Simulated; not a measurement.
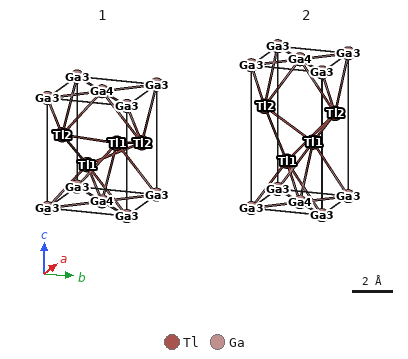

Two geometries of a crystal of TlGa (built on the litharge_129 type), drawn at one scale. One is the start of a relaxation, the other its converged end. The picture is a ball-and-stick view of the cell of the calculation, seen from a free direction.

Method: DFT PBE, scalar-relativistic, plane waves, PAW. Settings: plane-wave cutoff 420 eV; k-point mesh 12 × 12 × 8; occupations gaussian; smearing width 0.1 eV; no spin polarisation; cell and atoms relaxed; force threshold 0.01 eV/Å; at most 80 steps.

Q: Which geometry has the lower energy?

A: Structure 2 is the relaxed one. Case: litharge type (P4/nmm, No. 129). The energy falls by 68.2 meV per atom in 13 accepted moves (16 points after the start). The largest force component goes from 0.24 to under 0.0001 eV/Å. Pressure: −0.20 GPa at the start and −0.01 GPa at the end. The line search rejected the trial step at point 8 of the run, counted from 0. The SCF was repeated twice at an unchanged geometry on a basis and grid sized afresh for the cell, which shifted the energy by 6.9 meV per atom at most. The largest moves relative to the cell, 0.58 Å, are those of Tl1 and Tl2. Tl1 goes along −c. Ga stays in place. The volume changes by +2.1 %, with a = b 4.285 → 3.801 Å (−11.3 %), c 5.768 → 7.484 Å (+29.7 %). Some distances before and after: Ga3–Ga4 3.030 → 2.687 Å, Tl1–Tl2 3.133 → 3.465 Å, Tl1–Ga3 3.282 → 3.259 Å. The space group stays P4/nmm (No. 129). Cost: 8.2 min on 1 thread of Arm Neoverse V2, on a shared host, peak memory 0.62 GiB.
